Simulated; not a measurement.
## Electronic structure of ErB$_{2}$ in real space

Input

```
crystal:
  lattice:
    - [3.1324994417, 0.0, 0.0]
    - [-1.5662497208, 2.7128240939, 0.0]
    - [0.0, 0.0, 3.6295605456]
  atoms:
    - { symbol: Er, position: [0.0, 0.0, 0.0] }
    - { symbol: B, position: [0.3333333333, 0.6666666667, 0.5] }
    - { symbol: B, position: [0.6666666667, 0.3333333333, 0.5] }
basis:
  ecutwfc: 770
kpoints:
  mp_grid: { grid: [12, 12, 10] }
hamiltonian:
  xc: pbe
  pseudopotentials:
    kind: paw
    paw: { Er: "pseudopotentials/pbe/nc/lanthanide_3plus/Er.nc.paw" }
scf:
  occupations: { method: gaussian, width: 0.1 }
output:
  forces: true
  stress: true
  eigenvalues: true
  write_density: true
  write_potential: true
  elf: true
  volumetric_format: npy
relax:
  adjacent_minimum: "off"
  f_tol: 0.01
  max_steps: 30
  cell: { stress_tol: 0.1, fix: [volume] }
```

Launched as:

```sh
dft run input.yaml --threads 1 --pin off --max-ram 2816MiB --backend cpu --events-out ev --progress --plain --runs-dir out
```

Below, planes, directions and counts refer to the conventional cell (a = 3.13 Å, b = 3.13 Å, c = 3.63 Å, α = 90.00°, β = 90.00°, γ = 120.00°).

The fields are those of the run's last geometry, not of the input's.

Space group P6/mmm; a generated structure, not necessarily the stable one; changed on purpose from its base cell (volume × 0.88, shape and atoms relaxed); computed pressure about 28 GPa in this cell; computed without spin polarisation; no Hubbard U on the f states and no spin–orbit coupling.

Theory: DFT PBE, scalar-relativistic, plane waves, PAW; 4f electrons in the core of a trivalent norm-conserving potential.

In a pseudopotential calculation such maps are meaningful between the atoms, not at the nuclei.

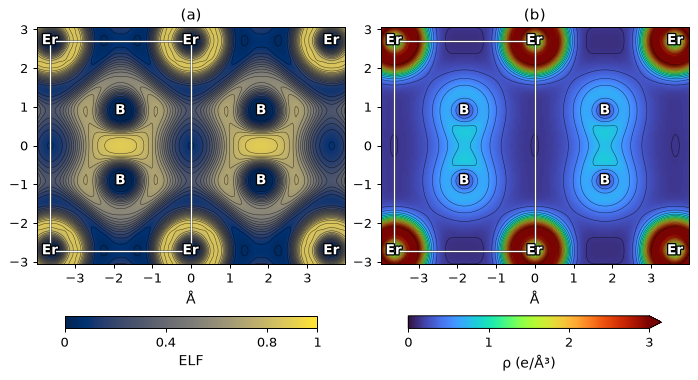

Figure 1. (a) electron localisation function; (b) valence charge density (pseudo) on the (110) plane of the conventional cell.

Question: Interpret the plot.

Answer: The section cuts through Er and B sites.
B–B (1.81 Å): ρ is about 0.78 e/Å³ halfway; the ELF peaks at about 0.90 between the atoms.
Er–B (2.56 Å): ρ at the midpoint is about 0.28 e/Å³; the ELF peaks at about 0.60 in the valence shell of B, 0.8 Å from its nucleus, and is about 0.15 at the midpoint.
Between the atoms the lowest density in this plane is 0.12 e/Å³.
The features right at Er lie inside the core regions, where the map follows smoothed inner orbitals and isn't to be read closely.

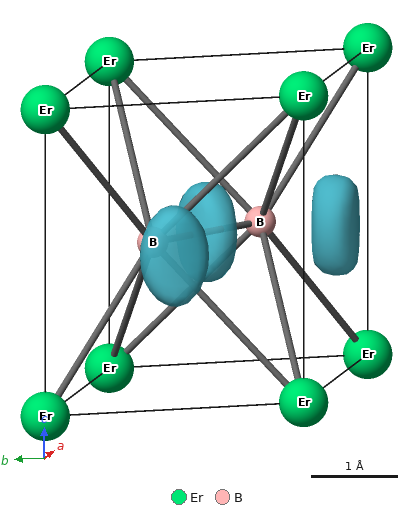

Figure 2. Isosurface of the electron localisation function at 0.8 (cyan), seen at an oblique angle. Only the valence region is drawn (cores and ρ < 0.01 e/Å³ removed). Sticks mark near contacts.

Question: Identify the bonds, lone pairs and shells in this picture.

Answer: The surface consists of three regions between bonded B–B atoms, counted in one cell of 3 atoms. Regions shared between cells count once.

Question: Does the calculation make it a metal, or give it a gap?

Answer: It is gapless in this calculation (a metal or semimetal).

Cost: the PBE fixed-volume relaxation behind this (3 atoms in its input) needed 18 s on one thread of Arm Neoverse V2, with a peak memory of 0.38 GiB. The host was shared, and the program was a development build.
